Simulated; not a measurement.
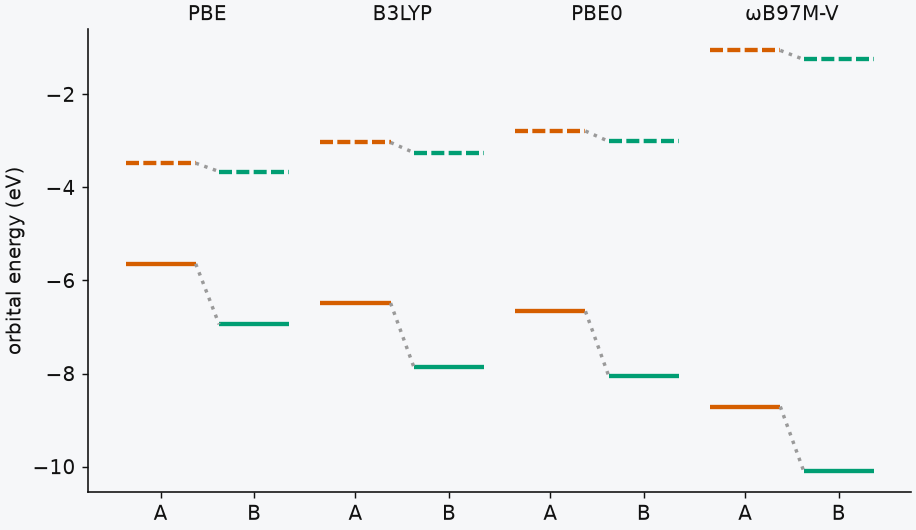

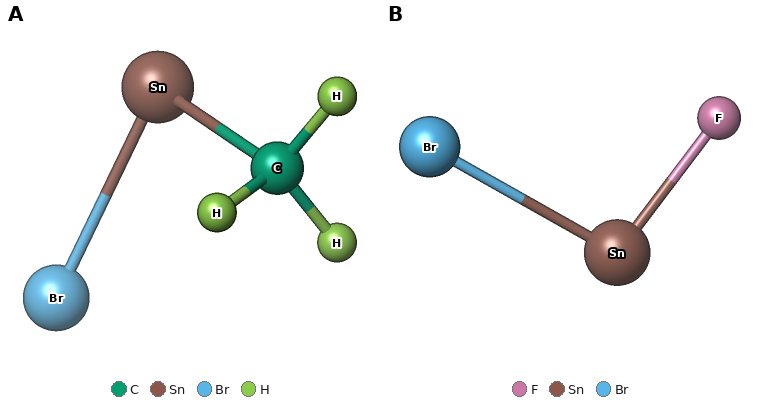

One change: A, CH₃BrSn (SMILES [CH3][Sn][Br]), becomes B, SnBrF (SMILES [F][Sn][Br]). CH₃ on Sn is replaced by F. HOMO (solid) and LUMO (dashed) computed in def2-TZVPP at PBE0-D4/def2-TZVP geometries, both minima by their frequencies, gas phase.

What does the change do to HOMO and LUMO?

PBE: the HOMO falls by 1.30 eV, the LUMO falls by 0.18 eV, and the separation goes from 2.16 to 3.28 eV. B3LYP: the HOMO falls by 1.38 eV, the LUMO falls by 0.22 eV, and the separation goes from 3.45 to 4.61 eV. PBE0: the HOMO falls by 1.40 eV, the LUMO falls by 0.22 eV, and the separation goes from 3.87 to 5.05 eV. ωB97M-V: the HOMO falls by 1.39 eV, the LUMO falls by 0.19 eV, and the separation goes from 7.65 to 8.85 eV.

Do the functionals agree on the effect?

They agree on the direction for both levels; the HOMO shift lies between −1.40 and −1.30 eV and the LUMO shift between −0.22 and −0.18 eV, while the separations themselves differ by up to 5.6 eV between functionals.

Known limits of this run: core potentials past krypton; spin-orbit coupling is left out, and with Sn it can shift these values.
